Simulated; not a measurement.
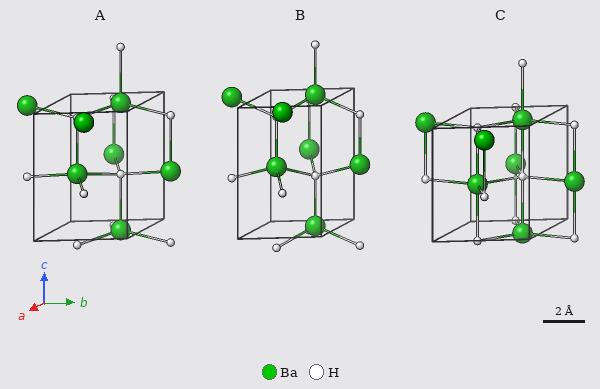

3 geometries from one relaxation of crystalline BaH (built on the wurtzite_186 type) (coarse preliminary run), in shuffled order. A ball-and-stick model of the cell of the calculation, seen slightly off an axis.

Case: wurtzite type (P6_3mc, No. 186).

The calculation used DFT PBE, scalar-relativistic, plane waves, PAW. Settings: plane-wave cutoff 420 eV; k-point mesh 6 × 6 × 4; occupations gaussian; smearing width 0.1 eV; no spin polarisation; cell and atoms relaxed; force threshold 0.04 eV/Å; at most 70 steps.

> Put them in the order of the run, from the start to the converged end.

B, A, C. They are steps 0, 4, 8, at +116 meV per atom, +29.6 meV per atom relative to the last. The largest moves relative to the cell, 0.33 Å, are those of Ba and H atoms. Largest moves by element: Ba 0.33 Å, H 0.33 Å. The volume changes by +16.8 %, with a = b 4.109 → 4.776 Å (+16.2 %), c 6.580 → 5.689 Å (−13.5 %). Near-neighbour distances that change, for instance: Ba–H 4.066 → 2.849 Å, Ba–H 2.514 → 2.840 Å, Ba–H 2.496 → 2.757 Å. New bonds form: Ba–H (4.07 → 2.85 Å). Bond angles that change, for instance: H–Ba–H 108.1° → 90.1°, Ba–H–Ba 108.1° → 90.1°, H–Ba–H 110.8° → 120.0°. The space group (tolerance 0.01 Å) goes from P6_3mc (No. 186) to P6_3/mmc (No. 194). The energy falls by 116 meV per atom in 7 accepted moves (8 points after the start). Largest force component: 0.11 eV/Å at the start, 0.0042 eV/Å at the end. The pressure goes from 4.92 to 0.17 GPa. The SCF was repeated once at an unchanged geometry on a basis and grid sized afresh for the cell, which shifted the energy by 4.3 meV per atom at most.

The PBE cell relaxation behind this (4 atoms in its input) took 39 s of wall time on one thread of Arm Neoverse V1, with a peak memory of 0.33 GiB. The command was `dft run input.yaml --threads 1 --pin off --max-ram 2560MiB --backend cpu --events-out ev --progress --plain --runs-dir out`. The host was shared with other jobs. The program was a development build.
